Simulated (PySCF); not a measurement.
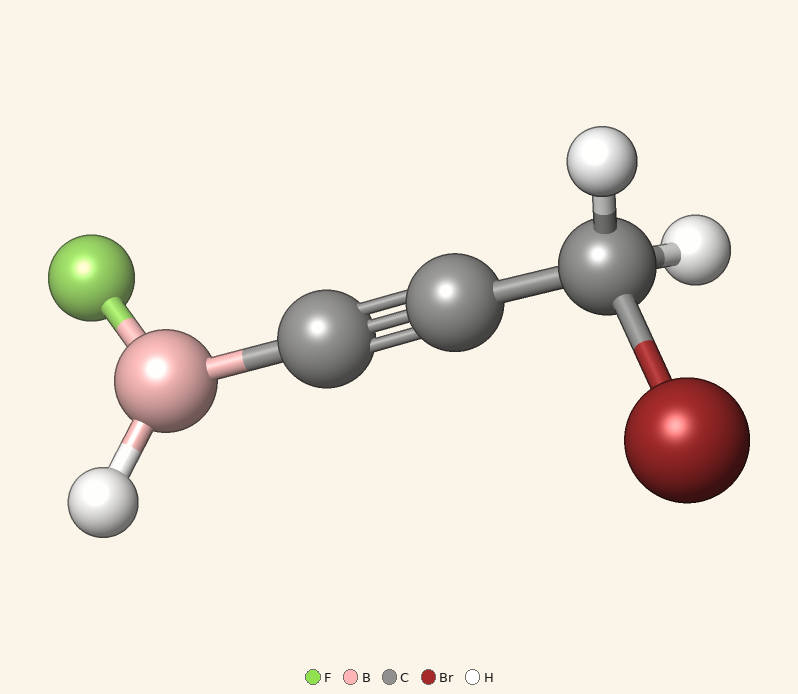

Rendered structure (ball-and-stick style).

Computed geometry: GFN2-xTB optimisation. No frequency run is at hand to confirm it as a minimum.

Question: Give the formula.

Answer: C3H3BBrF, 9 atoms: 3 carbon, 3 hydrogen, 1 boron, 1 bromine and 1 fluorine.

Question: Describe its rings.

Answer: It has no ring.

Question: Count the bonded pairs by element.

Answer: 2 C–C, 2 C–H, 1 B–F, 1 C–B, 1 C–Br, 1 B–H.

The parts below concern this one geometry. Atoms keep their numbers from picture to picture.

Shape

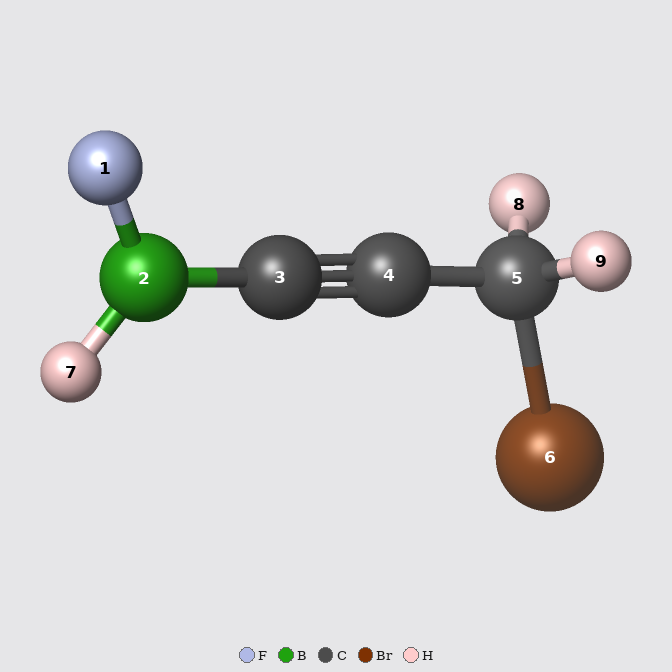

Atoms carry their numbers in the input. No frequency run is at hand to confirm it as a minimum.

Give the bond lengths.

```
  bond  length (Å)   order
 F1–B2       1.315  single
 B2–C3       1.511  single
 B2–H7       1.173  single
 C3–C4       1.209  triple
 C4–C5       1.432  single
C5–Br6       1.981  single
 C5–H8       1.091  single
 C5–H9       1.091  single
```

NMR shielding

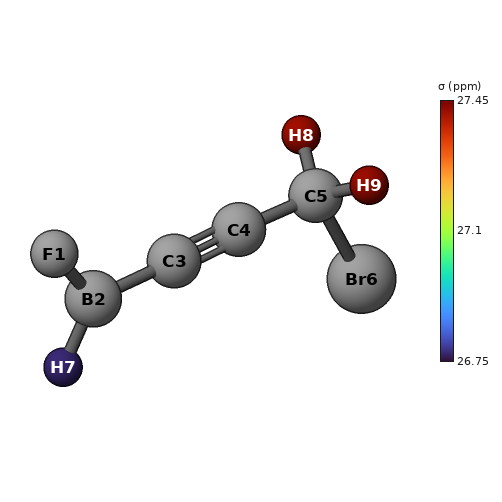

Atoms are coloured by their isotropic NMR shieldings (H only, the others grey). No frequency run is at hand to confirm it as a minimum. Properties computed with GIAO PBE0/pcSseg-1 NMR shielding, non-relativistic, gas phase (PySCF 2.14.0).

List the isotropic NMR shieldings of the H atoms.

```csv
atom,σ (ppm)
H7,26.77
H8,27.42
H9,27.43
```

Spin–spin coupling

No frequency run is at hand to confirm it as a minimum. Method: B3LYP/pcJ-1 (pcSseg-1 on Br) indirect spin-spin coupling, non-relativistic, gas phase (PySCF 2.14.0). Isotopes: 11B, 13C, 19F, 1H.

Give the spin–spin coupling constants of these pairs, with the number of bonds between them: F1/B2, B2/C3, B2/H7, C3/C4, C4/C5, B2/C4, C3/C5, C3/H7, C4/H9, H8/H9, F1/C4, B2/C5, C3/H9, C3/H8.

| pair | bonds apart | J (Hz) |
| --- | --- | --- |
| F1, B2 | 1 | −155.0 |
| B2, C3 | 1 | 110.6 |
| B2, H7 | 1 | 166.7 |
| C3, C4 | 1 | 178.6 |
| C4, C5 | 1 | 79.6 |
| B2, C4 | 2 | 22.7 |
| C3, C5 | 2 | 10.5 |
| C3, H7 | 2 | 24.9 |
| C4, H9 | 2 | −8.2 |
| H8, H9 | 2 | −17.1 |
| F1, C4 | 3 | 8.6 |
| B2, C5 | 3 | 1.2 |
| C3, H9 | 3 | 3.8 |
| C3, H8 | 3 | 3.8 |

Density functionals are unreliable for couplings to fluorine, so those rows may be far off.

Electronic properties

No frequency run is at hand to confirm it as a minimum. Level of theory: ωB97X-D/def2-SVPD, gas phase (PySCF 2.14.0). Excitations: vertical, linear response.

Computed properties:

- dipole moment: 1.37 D
- HOMO energy (Kohn–Sham orbital): −10.08 eV
- LUMO energy (Kohn–Sham orbital): −0.06 eV
- HOMO–LUMO gap: 10.02 eV
- mean static polarisability: 73.7 bohr³
- lowest vertical singlet excitation: 4.91 eV
- its oscillator strength: 0.000
- brightest of the 8 lowest singlets: 6.79 eV
- its oscillator strength: 0.18

Charges

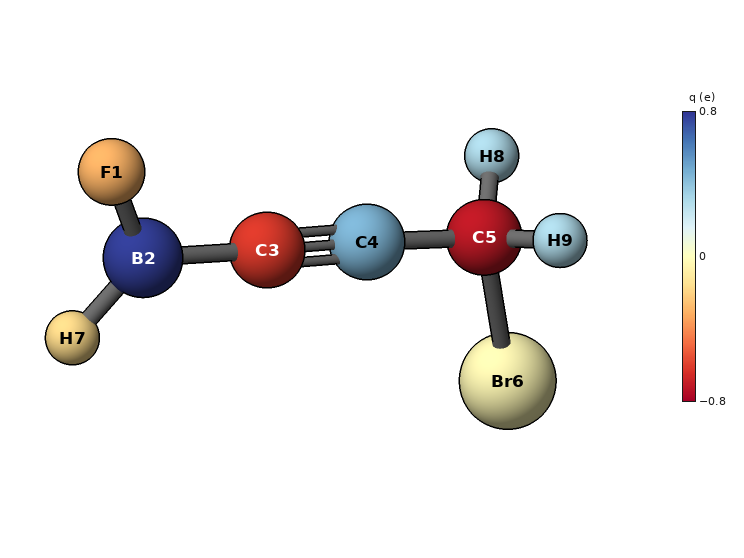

Atoms are coloured by their ESP-fitted charges. No frequency run is at hand to confirm it as a minimum. Level of theory: PBE0/pcSseg-1, gas phase (PySCF 2.14.0).

Give the ESP-fitted charges atom by atom.

```
atom  value (e)
  F1      −0.30
  B2       0.77
  C3      −0.61
  C4       0.45
  C5      −0.71
 Br6      −0.04
  H7      −0.17
  H8       0.30
  H9       0.30
```

The geometry is semi-empirical. Around B, Br such bond lengths and angles can be off by a tenth of an ångström or more and by several degrees, and values that hang on the shape move with them.

Time and hardware: 3 timed runs behind this (inputs of 9 atoms) took 31 to 88 s of wall time each, on one thread of Arm Neoverse N1. For example: PBE0/pcSseg-1 NMR shielding, 31 s; TDDFT wB97X-D/def2-SVPD, 43 s. The times give a sense of scale, and aren't a controlled comparison. The hosts were shared with other jobs, which can slow a run.
